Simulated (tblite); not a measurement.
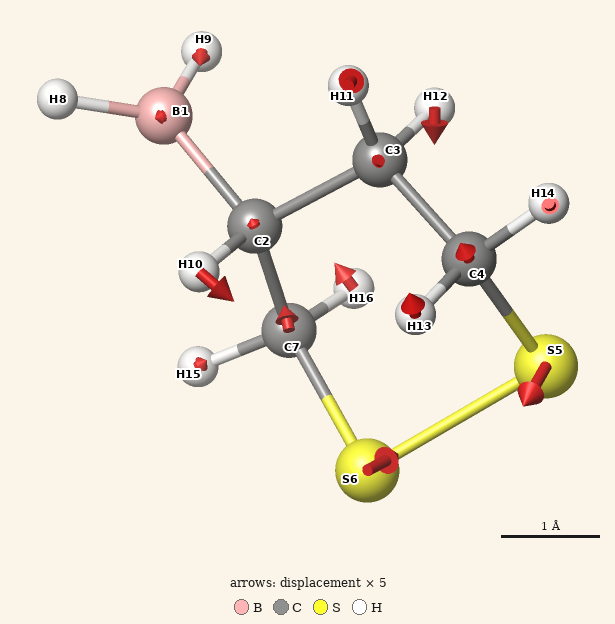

This is a relaxation of C$_{4}$H$_{9}$BS$_{2}$. The starting structure is drawn; red arrows show the displacements, 5 times their true length. The two geometries are superimposed by the best rigid fit.

The picture is a ball-and-stick view, seen from a free direction.

Method: GFN2-xTB geometry optimisation, gas phase (tblite 0.8.0). 

**Atoms of which element are displaced furthest, and by how much?**

Sulfur: up to 0.15 Å, against 0.09 Å for hydrogen.

**What did the optimiser do to the structure, and how much energy did it gain?**

The largest move after the best rigid fit is that of S5, 0.15 Å. By element the largest moves are S 0.15 Å, H 0.09 Å, C 0.06 Å, B 0.02 Å. Near-neighbour distances that change, for instance: S5–S6 2.141 → 2.038 Å, C7–H16 1.128 → 1.090 Å, C4–H14 1.121 → 1.089 Å, C2–C3 1.564 → 1.544 Å. Among the angles between lasting bonds that change: C4–S5–S6 92.4° → 97.6°, B1–C2–H10 107.2° → 112.4°, S5–S6–C7 93.1° → 98.0°. The energy falls by 5.48 kcal/mol in 42 geometry steps. Cost: 0.44 s on 1 thread of Arm Neoverse N1, with other jobs on the host.
